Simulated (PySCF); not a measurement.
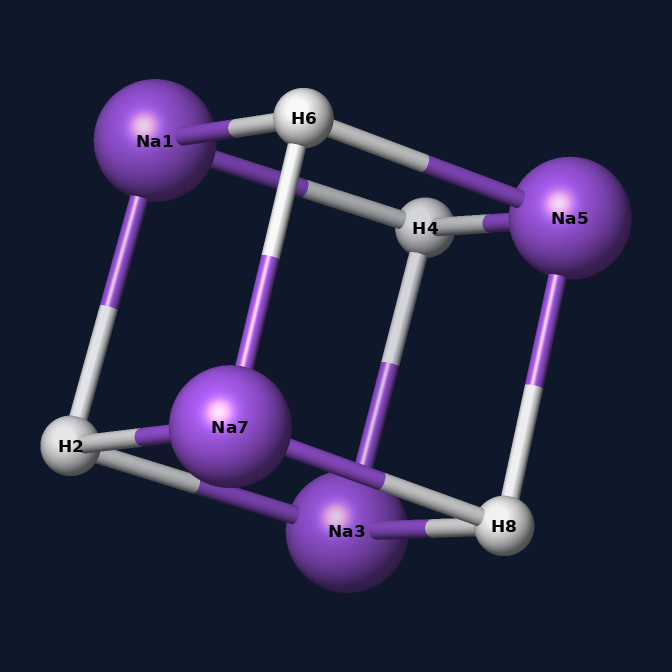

The computed structure is the end point of a PBE0-D3(BJ)/def2-SVP optimisation. No frequency run is at hand to confirm it as a minimum. Electric field gradients from the ground-state density, B3LYP/pcJ-1 (PySCF 2.14.0), non-relativistic apart from any core potentials.

Give the largest field-gradient component, the quadrupole coupling constant and the asymmetry for 23Na at Na1 (Q = 104 mb).

| atom | V_zz (a.u.) | e²qQ/h (MHz) | η |
| --- | --- | --- | --- |
| Na1 | 0.099 | 2.41 | 0.02 |

Run time: the B3LYP/pcJ-1 indirect spin-spin coupling run behind this (8 atoms in its input) took 7 s of wall time on one thread (processor not recorded).
